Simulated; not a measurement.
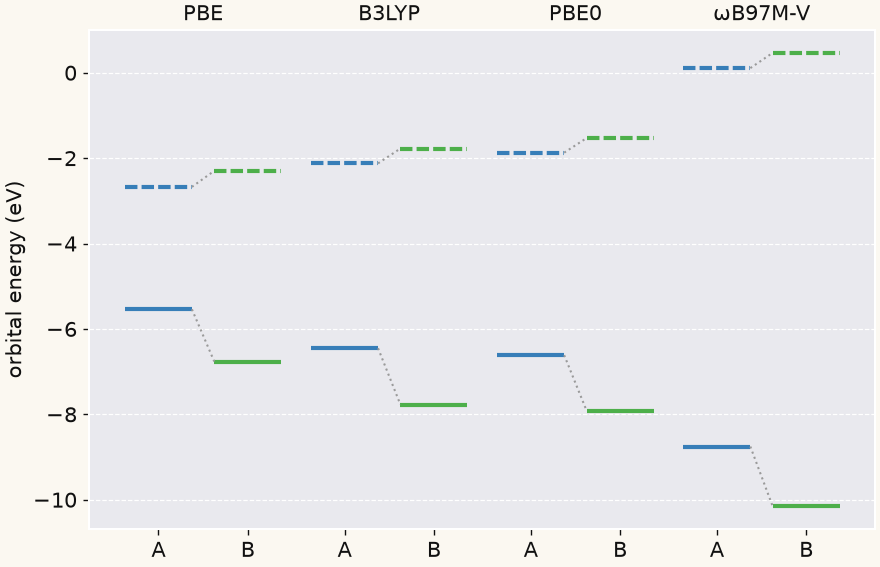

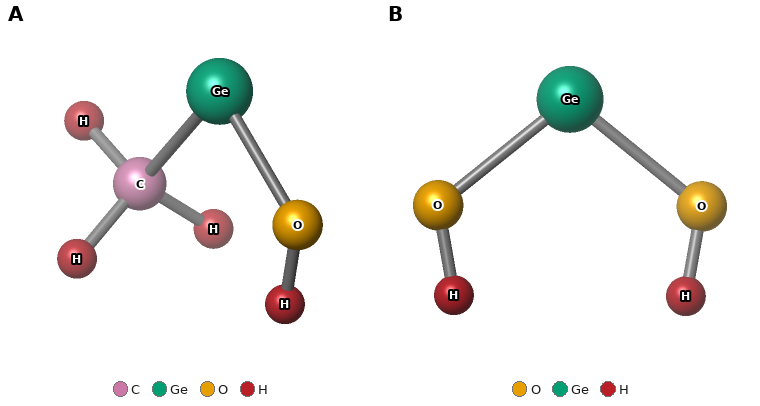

One change: A, CH₄GeO (SMILES [CH3][Ge][OH]), becomes B, GeH₂O₂ (SMILES [OH][Ge][OH]). CH₃ on Ge is replaced by OH. HOMO (solid) and LUMO (dashed) computed in def2-TZVPP at PBE0-D4/def2-TZVP geometries, both minima by their frequencies, gas phase. Empty levels above zero depend strongly on the basis.

Q: What does the change do to HOMO and LUMO?

A: PBE: the HOMO falls by 1.22 eV, the LUMO rises by 0.38 eV, and the separation goes from 2.87 to 4.47 eV. B3LYP: the HOMO falls by 1.32 eV, the LUMO rises by 0.35 eV, and the separation goes from 4.33 to 6.00 eV. PBE0: the HOMO falls by 1.30 eV, the LUMO rises by 0.34 eV, and the separation goes from 4.74 to 6.38 eV. ωB97M-V: the HOMO falls by 1.40 eV, the LUMO rises by 0.36 eV, and the separation goes from 8.86 to 10.62 eV.

Q: Do the functionals agree on the effect?

A: They agree on the direction for both levels; the HOMO shift lies between −1.40 and −1.22 eV and the LUMO shift between 0.34 and 0.38 eV, while the separations themselves differ by up to 6.2 eV between functionals.
